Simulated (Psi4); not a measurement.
**CAM-B3LYP/cc-pVQZ-DK (sfX2C, density fitting, sweep point 3) run of S2O (Disulfur monoxide)**

Aim: the vertical ionisation energy of S2O (Disulfur monoxide) at CAM-B3LYP/cc-pVQZ-DK (sfX2C, density fitting, sweep point 3), from 2 runs. 

The calculation is run with Psi4 1.11.

### 1 The structure to begin with

The species is S2O (3 atoms), meant as a singlet with charge 0. As SMILES, `O=S=S`. The shape is that of a PBE0-D4/def2-TZVP optimisation.

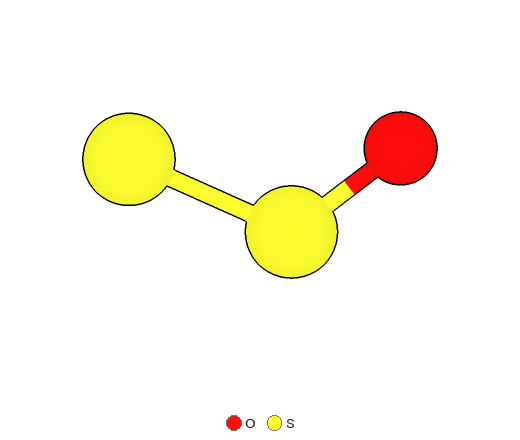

The structure, seen from a chosen angle (oxygen red, sulfur yellow).

### 2 The energy at CAM-B3LYP/cc-pVQZ-DK (sfX2C, density fitting, sweep point 3)

job.in reads:

```
memory 1600 MB

molecule {
  O      0.451630     1.204020     0.493170
  S      0.529120    -0.205510     0.148940
  S     -0.980740    -0.998510    -0.642110
  symmetry c1
}

set basis cc-pVQZ-DK
set reference rks
set puream true
set scf_type df
set dft_radial_points 99
set dft_spherical_points 590
set relativistic x2c

energy('cam-b3lyp')
```

Launch:

```sh
$ psi4 job.in job.out -n 1
```

job.out:

```text
[...]
  Running in c1 symmetry.
[...]
  Nuclear repulsion =  142.341724241183556
[...]
  Multiplicity = 1
[...]
  Nalpha       = 20
  Nbeta        = 20
[...]
    Number of basis functions: 173
[...]
    WARNING: The X2C and Dirac Hamiltonians have substatially different eigenvalues!
             This is probably caused by the recontraction of the basis set.
[...]
   @DF-RKS iter   1:  -873.73388334149104    2.02808e-02   3.95935e-03 ADIIS/DIIS
[...]
   @DF-RKS iter   9:  -873.89210368752663   -5.75210e-08   4.23782e-07 DIIS
[...]
    Orbital Energies [Eh]
    ---------------------
    Doubly Occupied:
       1A    -89.402850     2A    -89.273105     3A    -19.255728
       4A     -8.210976     5A     -8.097653     6A     -6.129855
       7A     -6.128095     8A     -6.123688     9A     -6.015323
      10A     -6.014645    11A     -6.008015    12A     -1.179960
      13A     -0.911805    14A     -0.687810    15A     -0.535416
      16A     -0.531211    17A     -0.529832    18A     -0.376852
      19A     -0.374806    20A     -0.348226
[...]
  @DF-RKS Final Energy:  -873.89210368752663
   => Energetics <=
    Nuclear Repulsion Energy =            142.3417242411835559
    One-Electron Energy =               -1488.4584682408860772
    Two-Electron Energy =                 518.0931955803806659
    DFT Exchange-Correlation Energy =     -45.8685552682047728
    Empirical Dispersion Energy =           0.0000000000000000
    VV10 Nonlocal Energy =                  0.0000000000000000
    Total Energy =                       -873.8921036875266282
[...]
 Multipole Moments:
 ------------------------------------------------------------------------------------
     Multipole            Electronic (a.u.)      Nuclear  (a.u.)        Total (a.u.)
 ------------------------------------------------------------------------------------
 L = 1.  Multiply by 2.5417464519 to convert [e a0] to [Debye]
 Dipole X            :          0.1366393           -0.0060304            0.1306089
 Dipole Y            :         -0.5972285           -0.0124971           -0.6097255
 Dipole Z            :         -0.0000000            0.0000000           -0.0000000
 Magnitude           :                                                    0.6235575
[...]
```

Wall time 17 s (1 thread of Intel Xeon at 2.70GHz, shared host); peak memory 1.2 GiB.

### 3 The doublet cation

os2.dat reads:

```
memory 1.6 GB

molecule {
  1 2
  O      0.451630     1.204020     0.493170
  S      0.529120    -0.205510     0.148940
  S     -0.980740    -0.998510    -0.642110
  symmetry c1
}

set reference uks
set puream true
set scf_type df
set dft_radial_points 99
set dft_spherical_points 590
set maxiter 100
set relativistic x2c

energy('cam-b3lyp/cc-pVQZ-DK')
```

Launch:

```sh
$ psi4 os2.dat os2.out -n 1
```

os2.out:

```text
[...]
  Running in c1 symmetry.
[...]
  Nuclear repulsion =  142.341724241183556
[...]
  Multiplicity = 2
[...]
  Nalpha       = 20
  Nbeta        = 19
[...]
    Number of basis functions: 173
[...]
    WARNING: The X2C and Dirac Hamiltonians have substatially different eigenvalues!
             This is probably caused by the recontraction of the basis set.
[...]
   @DF-UKS iter   1:  -873.33022932578660    4.23935e-01   3.77421e-03 ADIIS/DIIS
[...]
   @DF-UKS iter  16:  -873.50365179610549   -4.94751e-07   9.40746e-07 DIIS
[...]
   @S^2 Observed:                7.691800551E-01
[...]
    Orbital Energies [Eh]
    ---------------------
    Alpha Occupied:
       1A    -89.678590     2A    -89.608879     3A    -19.533334
       4A     -8.487627     5A     -8.429091     6A     -6.406079
       7A     -6.404664     8A     -6.400377     9A     -6.353175
      10A     -6.342862    11A     -6.340964    12A     -1.446439
      13A     -1.214917    14A     -0.971968    15A     -0.810682
      16A     -0.797820    17A     -0.786838    18A     -0.675656
      19A     -0.654078    20A     -0.640182
    Alpha Virtual:
      21A     -0.363818    22A     -0.220090    23A     -0.189591
      24A     -0.074715    25A     -0.037144    26A     -0.029522
[...]
  @DF-UKS Final Energy:  -873.50365179610549
   => Energetics <=
    Nuclear Repulsion Energy =            142.3417242411835559
    One-Electron Energy =               -1476.9247693507086296
    Two-Electron Energy =                 506.7470557896431274
    DFT Exchange-Correlation Energy =     -45.6676624762235335
    Empirical Dispersion Energy =           0.0000000000000000
    VV10 Nonlocal Energy =                  0.0000000000000000
    Total Energy =                       -873.5036517961054869
[...]
 Multipole Moments:
 ------------------------------------------------------------------------------------
     Multipole            Electronic (a.u.)      Nuclear  (a.u.)        Total (a.u.)
 ------------------------------------------------------------------------------------
 L = 1.  Multiply by 2.5417464519 to convert [e a0] to [Debye]
 Dipole X            :         -0.3848065           -0.0060304           -0.3908368
 Dipole Y            :         -0.9885990           -0.0124971           -1.0010961
 Dipole Z            :          0.0000000            0.0000000            0.0000000
 Magnitude           :                                                    1.0746845
[...]
```

Run time: 38 s. Hardware: 1 thread of Intel Xeon at 2.70GHz, shared host; peak memory 1.2 GiB.

### 4 Results

Level: CAM-B3LYP/cc-pVQZ-DK (sfX2C, density fitting, sweep point 3).

| quantity | value |
| --- | --- |
| singlet S2O: total energy | -873.89210 Eh |
| singlet S2O: dipole moment | 1.58 D |
| singlet S2O: HOMO energy | -9.48 eV |
| singlet S2O: LUMO energy | -2.86 eV |
| singlet S2O: HOMO–LUMO gap | 6.62 eV |
| doublet cation: total energy | -873.50365 Eh |
| doublet cation: HOMO energy (highest over α and β) | -17.33 eV |
| doublet cation: LUMO energy (lowest over α and β) | -11.68 eV |
| doublet cation: ⟨S²⟩ | 0.769 |
| vertical ionisation energy (to the doublet cation) | 10.570 eV |

Removing an electron at fixed nuclei costs 10.57 eV (1020 kJ/mol). −ε(HOMO) before ionisation, 9.48 eV, is 1.09 eV below this ionisation energy.
